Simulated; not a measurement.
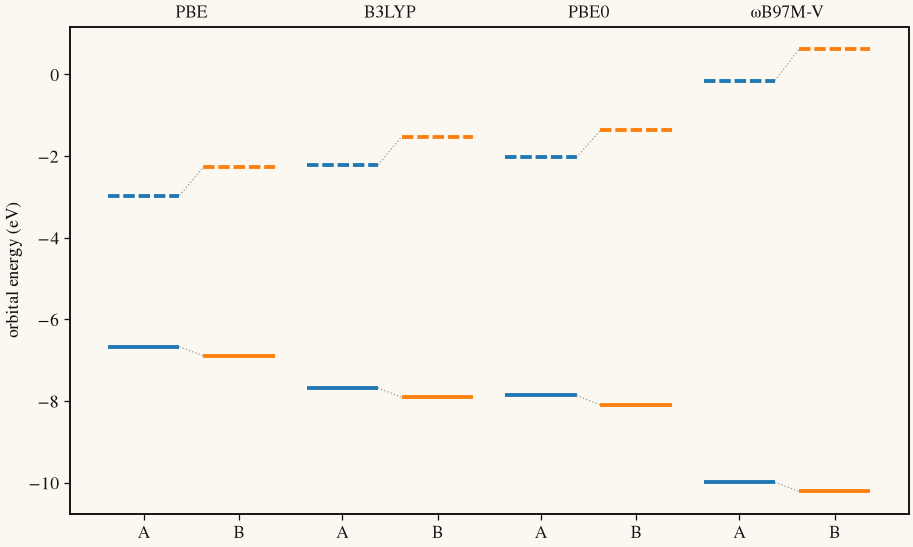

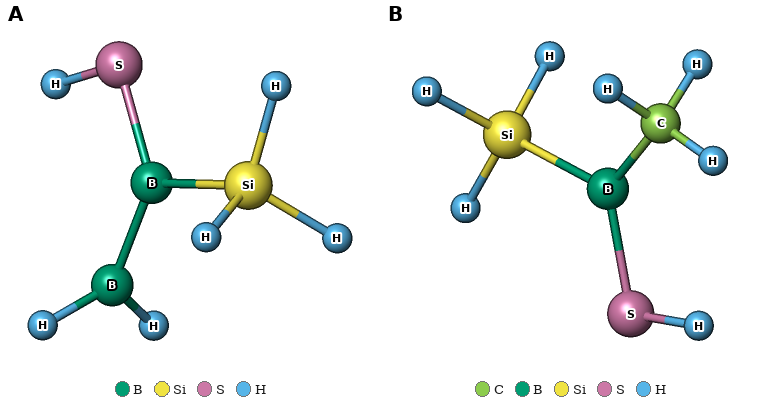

One change: A, B₂SiH₆S (SMILES BB([SiH3])S), becomes B, CH₇BSSi (SMILES CB([SiH3])S). BH₂ on B is replaced by CH₃. HOMO (solid) and LUMO (dashed) computed in def2-TZVPP at PBE0-D4/def2-TZVP geometries, both minima by their frequencies, gas phase. Empty levels above zero depend strongly on the basis.

**What does the change do to HOMO and LUMO?**

PBE: the HOMO falls by 0.22 eV, the LUMO rises by 0.69 eV, and the separation goes from 3.70 to 4.62 eV. B3LYP: the HOMO falls by 0.23 eV, the LUMO rises by 0.70 eV, and the separation goes from 5.46 to 6.39 eV. PBE0: the HOMO falls by 0.23 eV, the LUMO rises by 0.66 eV, and the separation goes from 5.84 to 6.73 eV. ωB97M-V: the HOMO falls by 0.22 eV, the LUMO rises by 0.76 eV, and the separation goes from 9.84 to 10.83 eV.

**Do the functionals agree on the effect?**

They agree on the direction for both levels; the HOMO shift lies between −0.23 and −0.22 eV and the LUMO shift between 0.66 and 0.76 eV, while the separations themselves differ by up to 6.2 eV between functionals.
